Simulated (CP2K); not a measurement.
# C2H6Si (SMILES CC[SiH]): PBE/DZVP-MOLOPT-SR-GTH (core potential)

What is the vertical singlet–triplet gap of C2H6Si at PBE/DZVP-MOLOPT-SR-GTH (core potential)? 

Program for the calculation: CP2K 2026.2.

2 further runs of the same task are left out: 2 set aside as unsound or not needed. Runs told in other sessions of the task aren't counted.

## 1. The structure to begin with

C2H6Si has 9 atoms, charge 0, and is taken as a singlet. As SMILES, `CC[SiH]`. The coordinates come from a PBE0-D4/def2-TZVP relaxation. This is one conformer, not always the lowest.

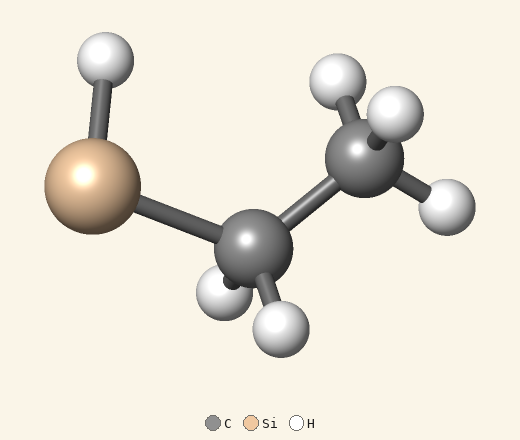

Viewed from a chosen angle; carbon grey, silicon light orange, hydrogen white.

## 2. The energy at PBE/DZVP-MOLOPT-SR-GTH (core potential)

Contents of qs.inp:

```
&FORCE_EVAL
    METHOD QUICKSTEP
    &DFT
        BASIS_SET_FILE_NAME BASIS_MOLOPT
        POTENTIAL_FILE_NAME GTH_POTENTIALS
        CHARGE 0
        MULTIPLICITY 1
        &QS
            METHOD GPW
            EPS_DEFAULT 1.0E-10
        &END QS
        &MGRID
            CUTOFF 400
            REL_CUTOFF 50
            NGRIDS 4
        &END MGRID
        ! cluster boundary conditions
        &POISSON
            PERIODIC NONE
            POISSON_SOLVER MULTIPOLE
        &END POISSON
        ! self-consistent field
        &SCF
            SCF_GUESS ATOMIC
            EPS_SCF 1.0E-06
            MAX_SCF 100
            ADDED_MOS 10
            &DIAGONALIZATION
                ALGORITHM STANDARD
            &END DIAGONALIZATION
            &MIXING
                METHOD PULAY_MIXING
                ALPHA 0.3
                NBUFFER 8
            &END MIXING
        &END SCF
        ! functional
        &XC
            &XC_FUNCTIONAL PBE
            &END XC_FUNCTIONAL
        &END XC
        ! extra output
        &PRINT
            &MOMENTS
                PERIODIC F
                REFERENCE COM
                MAX_MOMENT 1
            &END MOMENTS
            &MO ON
                ENERGIES T
                OCCUPATION_NUMBERS T
                NDIGITS 6
                &EACH
                    QS_SCF 0
                &END EACH
                ADD_LAST NUMERIC
            &END MO
            &HIRSHFELD OFF
            &END HIRSHFELD
        &END PRINT
    &END DFT
    ! structure
    &SUBSYS
        &CELL
            ABC [angstrom] 9.7 9.9 10.6
            PERIODIC NONE
        &END CELL
        &COORD
            C     -0.593600     0.495600    -0.562700
            C      0.423400    -0.563800    -0.158900
            Si     1.475100    -0.358700     1.398700
            H     -1.208900     0.173100    -1.407700
            H     -0.098000     1.423000    -0.860500
            H     -1.258400     0.736300     0.269500
            H      1.051000    -0.864800    -1.004300
            H     -0.103000    -1.497700     0.133400
            H      0.401100     0.410600     2.175300
        &END COORD
        &TOPOLOGY
            &CENTER_COORDINATES
            &END CENTER_COORDINATES
        &END TOPOLOGY
        &KIND C
            BASIS_SET DZVP-MOLOPT-SR-GTH-q4
            POTENTIAL GTH-PBE-q4
        &END KIND
        &KIND Si
            BASIS_SET DZVP-MOLOPT-SR-GTH-q4
            POTENTIAL GTH-PBE-q4
        &END KIND
        &KIND H
            BASIS_SET DZVP-MOLOPT-SR-GTH-q1
            POTENTIAL GTH-PBE-q1
        &END KIND
    &END SUBSYS
&END FORCE_EVAL

&GLOBAL
    PROJECT qs
    RUN_TYPE ENERGY
    PRINT_LEVEL MEDIUM
&END GLOBAL
```

Started as:

```bash
$ OMP_NUM_THREADS=1 cp2k.psmp qs.inp > qs.out
```

Log:

```text
CP2K| version string:                                       CP2K version 2026.2
[...]
 GLOBAL| Method name                                                        CP2K
[...]
 GLOBAL| Run type                                                         ENERGY
[...]
 DFT| Spin restricted Kohn-Sham (RKS) calculation                            RKS
 DFT| Multiplicity                                                             1
[...]
 DFT| Charge                                                                   0
[...]
 FUNCTIONAL| PBE:
 QS| Method:                                                                 GPW
[...]
 QS| Density cutoff [a.u.]:                                                200.0
[...]
 QS| Relative density cutoff [a.u.]:                                        25.0
[...]
                             - Atoms:                                          9
[...]
                             - Spherical basis functions:                     69
[...]
 Number of electrons:                                                         18
[...]
     1 NoMix/Diag. 0.30E+00    1.5     0.91370619       -17.8524598614 -1.79E+01
[...]
    16 Pulay/Diag. 0.30E+00    1.8     0.00000049       -18.7738189952 -6.50E-07
  *** SCF run converged in    16 steps ***
[...]
  Overlap energy of the core charge distribution:               0.00000133048377
  Self energy of the core charge distribution:                -45.39085203488779
  Core Hamiltonian energy:                                     13.54965161843245
  Hartree energy:                                              19.85579297757002
  Exchange-correlation energy:                                 -6.78841288677741
  Total energy:                                               -18.77381899517897
[...]
                     Mulliken Population Analysis
 #  Atom  Element  Kind  Atomic population                           Net charge
       1     C        1          4.273592                             -0.273592
       2     C        1          4.274864                             -0.274864
       3     Si       2          3.931242                              0.068758
       4     H        3          0.915311                              0.084689
       5     H        3          0.916894                              0.083106
       6     H        3          0.914097                              0.085903
       7     H        3          0.912498                              0.087502
       8     H        3          0.906469                              0.093531
       9     H        3          0.955032                              0.044968
 # Total charge                             18.000000                  0.000000
[...]
  Dipole moment [Debye]
    X= -0.6420460E+00 Y= -0.4905310E-01 Z= -0.7144544E+00  Total=      0.9618078
 ENERGY| Total FORCE_EVAL ( QS ) energy [hartree]            -18.773818995178967
[...]
```

Wall time 30 s (1 thread of Intel Xeon Platinum 8375C at 2.90GHz (Ice Lake), shared host); peak memory 1.3 GiB.

## 3. The triplet

Contents of qs.inp:

```
&FORCE_EVAL
 METHOD Quickstep
 &DFT
  BASIS_SET_FILE_NAME BASIS_MOLOPT
  POTENTIAL_FILE_NAME GTH_POTENTIALS
  MULTIPLICITY 3
  SPIN_POLARIZED T
  &QS
   METHOD GPW
   EPS_DEFAULT 1.0E-10
  &END QS
  &MGRID
   CUTOFF 400
   REL_CUTOFF 50
   NGRIDS 4
  &END MGRID
  ! cluster boundary conditions
  &POISSON
   PERIODIC NONE
   POISSON_SOLVER MULTIPOLE
  &END POISSON
  &SCF
   SCF_GUESS ATOMIC
   EPS_SCF 1.0E-06
   MAX_SCF 50
   &OT
    MINIMIZER DIIS
    PRECONDITIONER FULL_ALL
   &END OT
   &OUTER_SCF
    EPS_SCF 1.0E-06
    MAX_SCF 10
   &END OUTER_SCF
  &END SCF
  ! functional
  &XC
   &XC_FUNCTIONAL PBE
   &END XC_FUNCTIONAL
  &END XC
  ! extra output
  &PRINT
   &MOMENTS
    PERIODIC F
    REFERENCE COM
    MAX_MOMENT 1
   &END MOMENTS
   &MO_CUBES
    NLUMO 1
    NHOMO -1
    WRITE_CUBE F
   &END MO_CUBES
   &HIRSHFELD OFF
   &END HIRSHFELD
  &END PRINT
 &END DFT
 &SUBSYS
  ! box in angstrom
  &CELL
   ABC 9.7 9.9 10.6
   PERIODIC NONE
  &END CELL
  &COORD
   C     -0.593600     0.495600    -0.562700
   C      0.423400    -0.563800    -0.158900
   Si     1.475100    -0.358700     1.398700
   H     -1.208900     0.173100    -1.407700
   H     -0.098000     1.423000    -0.860500
   H     -1.258400     0.736300     0.269500
   H      1.051000    -0.864800    -1.004300
   H     -0.103000    -1.497700     0.133400
   H      0.401100     0.410600     2.175300
  &END COORD
  &TOPOLOGY
   &CENTER_COORDINATES
   &END CENTER_COORDINATES
  &END TOPOLOGY
  &KIND C
   BASIS_SET DZVP-MOLOPT-SR-GTH-q4
   POTENTIAL GTH-PBE-q4
  &END KIND
  &KIND Si
   BASIS_SET DZVP-MOLOPT-SR-GTH-q4
   POTENTIAL GTH-PBE-q4
  &END KIND
  &KIND H
   BASIS_SET DZVP-MOLOPT-SR-GTH-q1
   POTENTIAL GTH-PBE-q1
  &END KIND
 &END SUBSYS
&END FORCE_EVAL
&GLOBAL
 PROJECT qs
 RUN_TYPE ENERGY
 PRINT_LEVEL MEDIUM
&END GLOBAL
```

Started as:

```bash
$ OMP_NUM_THREADS=1 cp2k.psmp qs.inp > qs.out
```

Log:

```text
CP2K| version string:                                       CP2K version 2026.2
[...]
 GLOBAL| Method name                                                        CP2K
[...]
 GLOBAL| Run type                                                         ENERGY
[...]
 DFT| Spin unrestricted (spin-polarized) Kohn-Sham calculation               UKS
 DFT| Multiplicity                                                             3
[...]
 DFT| Charge                                                                   0
[...]
 FUNCTIONAL| PBE:
 QS| Method:                                                                 GPW
[...]
 QS| Density cutoff [a.u.]:                                                200.0
[...]
 QS| Relative density cutoff [a.u.]:                                        25.0
[...]
                             - Atoms:                                          9
[...]
                             - Spherical basis functions:                     69
[...]
 Number of electrons:                                                         10
[...]
     1 OT DIIS     0.15E+00    2.6     0.11332655       -16.9279042164 -1.69E+01
[...]
    28 OT DIIS     0.15E+00    2.7     0.00000095       -18.7343148480 -4.82E-10
  *** SCF run converged in    28 steps ***
[...]
  Overlap energy of the core charge distribution:               0.00000133048377
  Self energy of the core charge distribution:                -45.39085203488779
  Core Hamiltonian energy:                                     13.53067227931911
  Hartree energy:                                              19.91690289120362
  Exchange-correlation energy:                                 -6.79103931416246
  Total energy:                                               -18.73431484804375
[...]
                     Mulliken Population Analysis
 #  Atom  Element  Kind  Atomic population (alpha,beta) Net charge  Spin moment
       1     C        1         2.143339     2.117270    -0.260609     0.026069
       2     C        1         2.174280     2.088391    -0.262672     0.085889
       3     Si       2         2.893475     1.097996     0.008529     1.795478
       4     H        3         0.461924     0.447968     0.090108     0.013956
       5     H        3         0.456816     0.455736     0.087447     0.001080
       6     H        3         0.456943     0.458042     0.085016    -0.001099
       7     H        3         0.454893     0.457853     0.087253    -0.002960
       8     H        3         0.460573     0.441306     0.098121     0.019268
       9     H        3         0.497757     0.435437     0.066807     0.062320
 # Total charge and spin       10.000000     8.000000     0.000000     2.000000
[...]
  Dipole moment [Debye]
    X= -0.2136881E+00 Y= -0.3470244E+00 Z= -0.7830222E+00  Total=      0.8827300
[...]
 HOMO - LUMO gap [eV] :    2.844204
 ENERGY| Total FORCE_EVAL ( QS ) energy [hartree]            -18.734314848043752
[...]
```

It took 83 s on 1 thread of Intel Xeon Platinum 8375C at 2.90GHz (Ice Lake), shared host; peak memory 1 GiB.

## 4. Results

Level: PBE/DZVP-MOLOPT-SR-GTH (core potential).

```
                                        quantity         value
                           singlet: total energy  -18.77382 Eh
                          singlet: dipole moment        0.96 D
                            singlet: HOMO energy      -4.90 eV
                            singlet: LUMO energy      -3.08 eV
                          singlet: HOMO–LUMO gap       1.82 eV
                           triplet: total energy  -18.73431 Eh
                          triplet: dipole moment        0.88 D
     triplet: HOMO energy (highest over α and β)      -3.84 eV
                                   triplet: ⟨S²⟩         2.003
vertical energy of the triplet above the singlet      1.075 eV
```

In words: At this shape the triplet lies 1.07 eV (104 kJ/mol) above the singlet.
